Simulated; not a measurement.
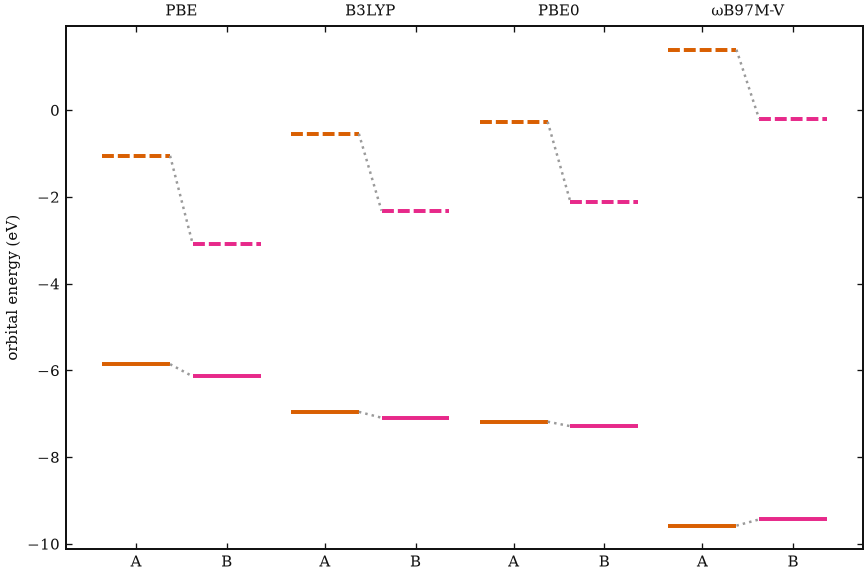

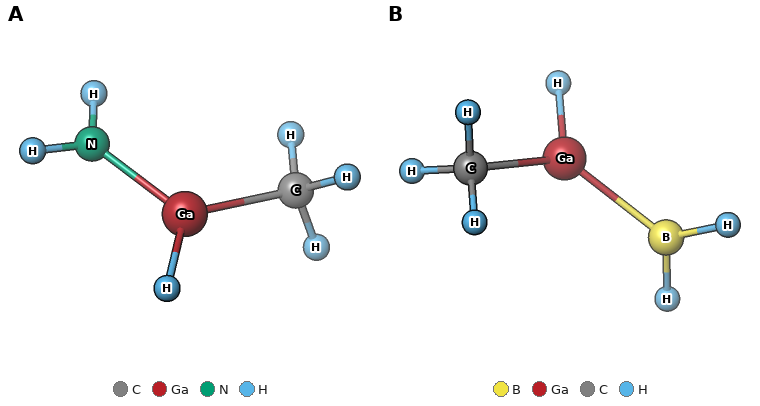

One change: A, CH₆GaN (SMILES [CH3][GaH][NH2]), becomes B, CH₆BGa (SMILES [BH2][GaH][CH3]). NH₂ on Ga is replaced by BH₂. HOMO (solid) and LUMO (dashed) computed in def2-TZVPP at PBE0-D4/def2-TZVP geometries, both minima by their frequencies, gas phase. Empty levels above zero depend strongly on the basis.

Q: What does the change do to HOMO and LUMO?

A: PBE: the HOMO falls by 0.28 eV, the LUMO falls by 2.04 eV, and the separation goes from 4.80 to 3.05 eV. B3LYP: the HOMO falls by 0.14 eV, the LUMO falls by 1.77 eV, and the separation goes from 6.41 to 4.77 eV. PBE0: the HOMO falls by 0.10 eV, the LUMO falls by 1.84 eV, and the separation goes from 6.92 to 5.18 eV. ωB97M-V: the HOMO rises by 0.14 eV, the LUMO falls by 1.59 eV, and the separation goes from 10.97 to 9.24 eV.

Q: Do the functionals agree on the effect?

A: Not on every direction; the HOMO shift lies between −0.28 and 0.14 eV and the LUMO shift between −2.04 and −1.59 eV, while the separations themselves differ by up to 6.2 eV between functionals.
